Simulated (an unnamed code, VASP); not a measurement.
# Cross-check of Ga4As3P (random alloy of the zinc-blende GaP-GaAs line, x = 0.75) between VASP and the unnamed code

One calculation is typed for both programs; each brings its own data sets and cutoff. How far apart do they land? The cell is taken from a series of runs on this material, whose earlier steps may have relaxed or scaled it; both programs get it as it stands.

Program: the unnamed code. Level of theory: plane waves, with VASP 6.6.1 beside it; single point at PBE. Results are calculated unless marked as measured.

## Step 1: The structure

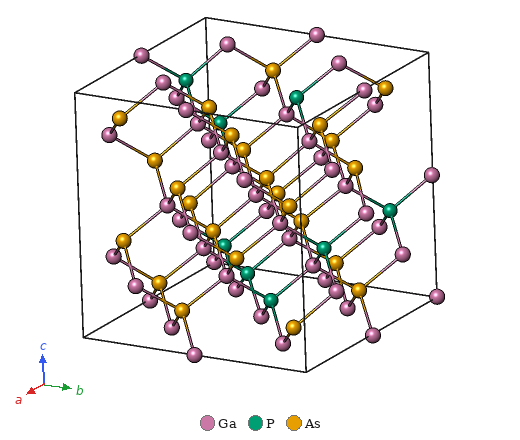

The cell as given, slightly off an axis (gallium pink, phosphorus teal, arsenic orange). Bonds to atoms that aren't drawn are left out. Some periodic images of atoms are drawn too.

The cell holds 64 atoms: 32 Ga, 8 P and 24 As. Its edges and angles: a = 11.375 Å, b = 11.376 Å, c = 11.374 Å, α = 90.0°, β = 90.0°, γ = 90.0°. It derives from GaP (zinc-blende GaP-GaAs), repeated 2×2×2. Zinc-blende GaP-GaAs: 64 atoms, 24 of 32 P sites given to As at random, cell and internal coordinates interpolated linearly between the end members (Vegard's rule); (so at first; earlier steps may have moved the atoms), displaced by a Gaussian of 0.02 A. Lattice constants are starting values near those of PBE.

## Step 2: VASP: single point, PBE

A single point gives forces, pressure and levels at one fixed geometry, so differences don't come from the geometry; what else differs is listed under the comparison.

Lines of VASP's logs that name or quote its potential files are left out.

INCAR reads:

```
SYSTEM = Ga4As3P
PREC = Accurate
ENCUT = 400
EDIFF = 1E-05
NELM = 100
ISMEAR = -1
SIGMA = 0.025
LREAL = Auto
ALGO = Fast
GGA = PE
NBANDS = 336
LORBIT = 11
LWAVE = .FALSE.
LCHARG = .FALSE.
NCORE = 8
ISIF = 2
```

POSCAR reads:

```
Ga4As3P
1.0
   11.3747500000     -0.0000800000     -0.0007500000
   -0.0000800000     11.3758500000     -0.0000900000
   -0.0007500000     -0.0000900000     11.3742800000
Ga P As
32 8 24
Direct
    0.0039100000      0.0030700000      0.0038300000
    0.0033500000      0.2465300000      0.2463800000
    0.2444600000      0.9995700000      0.2497000000
    0.2536100000      0.2473500000      0.0034600000
    0.0070800000      0.0002400000      0.5006400000
    0.0045600000      0.2468900000      0.7469300000
    0.2506700000      0.0071000000      0.7502000000
    0.2474000000      0.2468100000      0.5036400000
    0.0007900000      0.4996200000      0.0001900000
    0.0039900000      0.7537800000      0.2535500000
    0.2540700000      0.4965400000      0.2465700000
    0.2541200000      0.7478800000      0.9973600000
    0.0002800000      0.5002700000      0.4989600000
    0.9998900000      0.7513700000      0.7504400000
    0.2539200000      0.5031400000      0.7542000000
    0.2476900000      0.7543700000      0.4958800000
    0.4954900000      0.0032900000      0.9968700000
    0.4956500000      0.2534800000      0.2464000000
    0.7467300000      0.9973500000      0.2532100000
    0.7500100000      0.2503600000      0.9999500000
    0.5025500000      0.9963900000      0.4959200000
    0.4961800000      0.2470600000      0.7542100000
    0.7505300000      0.9990600000      0.7504800000
    0.7503700000      0.2499800000      0.4988600000
    0.4964600000      0.5032600000      0.0037600000
    0.5059600000      0.7509800000      0.2494100000
    0.7470900000      0.5037200000      0.2461800000
    0.7465800000      0.7474400000      0.0040400000
    0.4990800000      0.4997900000      0.5003600000
    0.4956900000      0.7470000000      0.7534300000
    0.7494300000      0.4997000000      0.7501600000
    0.7469400000      0.7539200000      0.4971700000
    0.1275600000      0.1250000000      0.1250300000
    0.3749400000      0.3751600000      0.1229900000
    0.1264400000      0.1242000000      0.6251900000
    0.3729500000      0.1261700000      0.8762900000
    0.1255000000      0.8774300000      0.3749100000
    0.3758800000      0.6243900000      0.8774000000
    0.6228900000      0.6254300000      0.1250400000
    0.6248200000      0.8743700000      0.3738500000
    0.1264500000      0.3731900000      0.3738500000
    0.3733000000      0.1243100000      0.3739900000
    0.1281100000      0.3732300000      0.8761500000
    0.3740500000      0.3741700000      0.6270900000
    0.1272300000      0.6255000000      0.1252300000
    0.3759900000      0.6263400000      0.3729300000
    0.3751500000      0.8754800000      0.1254100000
    0.1265700000      0.6263000000      0.6250100000
    0.1274700000      0.8771900000      0.8752700000
    0.3740900000      0.8763900000      0.6251600000
    0.6229300000      0.1251100000      0.1249700000
    0.6238700000      0.3759800000      0.3728100000
    0.8773000000      0.1230800000      0.3748000000
    0.8752400000      0.3750300000      0.1252500000
    0.6238800000      0.1241700000      0.6250100000
    0.6219400000      0.3761800000      0.8771700000
    0.8772400000      0.1250300000      0.8752200000
    0.8762100000      0.3742000000      0.6250100000
    0.8741900000      0.6271800000      0.3738900000
    0.8753000000      0.8753600000      0.1268500000
    0.6237700000      0.6263300000      0.6251300000
    0.6228200000      0.8742700000      0.8762100000
    0.8742000000      0.6253500000      0.8761900000
    0.8761900000      0.8762300000      0.6231200000
```

KPOINTS reads:

```
Automatic mesh
0
Gamma
1 1 1
0 0 0
```

The projector-augmented-wave data sets are Ga_d, P and As (PBE family, release 64).

Command:

```console
$ mpirun -np 8 vasp_gam
```

Numbers of over 12 decimals in the logs are rounded to 6 here.

The log of the run:

```text
[banner, memory and clock lines left out]
running    8 mpi-ranks, on    1 nodes
[...]
|                                                                             |
|           W    W    AA    RRRRR   N    N  II  N    N   GGGG   !!!           |
|           W    W   A  A   R    R  NN   N  II  NN   N  G    G  !!!           |
|           W    W  A    A  R    R  N N  N  II  N N  N  G       !!!           |
|           W WW W  AAAAAA  RRRRR   N  N N  II  N  N N  G  GGG   !            |
|           WW  WW  A    A  R   R   N   NN  II  N   NN  G    G                |
|           W    W  A    A  R    R  N    N  II  N    N   GGGG   !!!           |
|                                                                             |
|     For optimal performance we recommend to set                             |
|       NCORE = 2 up to number-of-cores-per-socket                            |
|     NCORE specifies how many cores store one orbital (NPAR=cpu/NCORE).      |
|     This setting can greatly improve the performance of VASP for DFT.       |
|     The default, NCORE=1 might be grossly inefficient on modern             |
|     multi-core architectures or massively parallel machines. Do your        |
|     Unfortunately you need to use the default for GW and RPA                |
|     calculations (for HF NCORE is supported but not extensively tested      |
|     yet).                                                                   |
|                                                                             |

 LDA part: xc-table for (Slater+PW92), standard interpolation
 POSCAR, INCAR and KPOINTS ok, starting setup
[...]
entering main loop
       N       E                     dE             d eps       ncg     rms          rms(c)
DAV:   1     0.888029883140E+04    0.88803E+04   -0.20592E+05   736   0.244E+03
DAV:   2     0.217158360632E+04   -0.67087E+04   -0.64822E+04   672   0.703E+02
DAV:   3     0.322775386030E+02   -0.21393E+04   -0.20262E+04   864   0.242E+02
DAV:   4    -0.254134965999E+03   -0.28641E+03   -0.27506E+03   840   0.852E+01
[...]
RMM:  15    -0.265349634329E+03   -0.34847E-04   -0.44802E-04   854   0.337E-02    0.619E-02
RMM:  16    -0.265349560661E+03    0.73669E-04   -0.26907E-04   714   0.228E-02    0.239E-02
RMM:  17    -0.265349562858E+03   -0.21974E-05   -0.90354E-05   651   0.130E-02
   1 F= -.26534956E+03 E0= -.26534948E+03  d E =-.173960E-03
```

Parts of OUTCAR (step 2):

```text
  Total       -0.7816536     -0.8665671     -0.8316275      0.0031384      0.0096605      0.0482921
  in kB       -0.8508936     -0.9433290     -0.9052943      0.0034164      0.0105163      0.0525698
  external PRESSURE =      -0.8998390 kB  Pullay stress =       0.0000000 kB

 POSITION                                       TOTAL-FORCE (eV/Angst)
 -----------------------------------------------------------------------------------
      0.04447      0.03492      0.04356         0.004923      0.002794      0.006943
      0.03790      2.80447      2.80237         0.010288     -0.009770     -0.008290
      2.78040     11.37092      2.83988        -0.012948      0.006712      0.001472
      2.88473      2.81380      0.03914         0.013169     -0.011402      0.008608
      0.08016      0.00268      5.69441         0.017133      0.002505     -0.013168
      0.05129      2.80852      8.49577         0.011023     -0.011299     -0.009855
      2.85075      0.08068      8.53280        -0.003487      0.012386     -0.003702
      2.81372      2.80761      5.72833        -0.006832     -0.013988      0.009995
      0.00895      5.68360      0.00212         0.004782     -0.000181     -0.002761
      0.04513      8.57487      2.88388         0.012418      0.016973      0.003789
      2.88976      5.64852      2.80432         0.010977     -0.012493     -0.013776
      2.88974      8.50766     11.34399         0.010936     -0.017476     -0.015066
      0.00277      5.69095      5.67527         0.002469      0.001599      0.000184
     11.37288      8.54732      8.53490         0.005558     -0.004264     -0.000950
[...]
-----------------------------------------------------------------------------------
    total drift:                               -0.013554      0.011209      0.009388

  FREE ENERGIE OF THE ION-ELECTRON SYSTEM (eV)
  ---------------------------------------------------
  free  energy   TOTEN  =      -265.3495628583 eV

  energy  without entropy=     -265.3493888981  energy(sigma->0) =     -265.34947588

[... 2 further parts left out ...]
```

The run ends at a pressure of -0.09 GPa, with forces up to 0.026 eV/Å.

(Part 1 of 2 ends here.)

[Lines on the potential files, build, host, timing and source positions are cut from VASP's logs without a mark.]

[Logs are printed without paths, hosts, clocks, repeated set-up lines and the standing remarks that a program may print on its own settings, such as how far it seeks lower states.]

[Hosts, paths, dates, database ids (printed as entryN), source tags and the programs' standing remarks are cut or masked in the printed files.]
